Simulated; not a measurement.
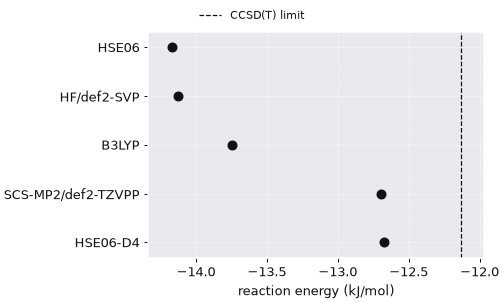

Electronic reaction energy of CH₄S₂Zn (C[S][Zn][SH]) + H₂S (S) → ZnH₂S₂ ([SH][Zn][SH]) + CH₄S (CS) (SMILES in brackets) at several levels (functionals in def2-TZVPP unless a basis is named), isolated molecules at PBE0-D4 triple-zeta geometries, minima by their frequencies, no zero-point or thermal terms. The line is frozen-core CCSD(T) at the basis limit (MP2 extrapolated from triple and quadruple zeta, plus CCSD(T) less MP2 in a smaller set). Choice of cores on heavy atoms: Zn/Cu 3s3p. No dispersion term is added to HSE06 and B3LYP. The distance of HF/def2-SVP and SCS-MP2/def2-TZVPP to the limit includes basis error.

Q: What range do the values span, the line included?

A: From −14.2 kJ/mol (HSE06) to −12.1 kJ/mol (CCSD(T) limit).

Q: Give the values.

A:
| level | kJ/mol | less CCSD(T) limit |
| --- | --- | --- |
| HSE06 | −14.2 | −2.0 |
| HF/def2-SVP | −14.1 | −2.0 |
| B3LYP | −13.7 | −1.6 |
| SCS-MP2/def2-TZVPP | −12.7 | −0.6 |
| HSE06-D4 | −12.7 | −0.5 |
| CCSD(T) limit | −12.1 | 0.0 |

Note: no scalar relativity up to krypton; one conformer of each flexible molecule.
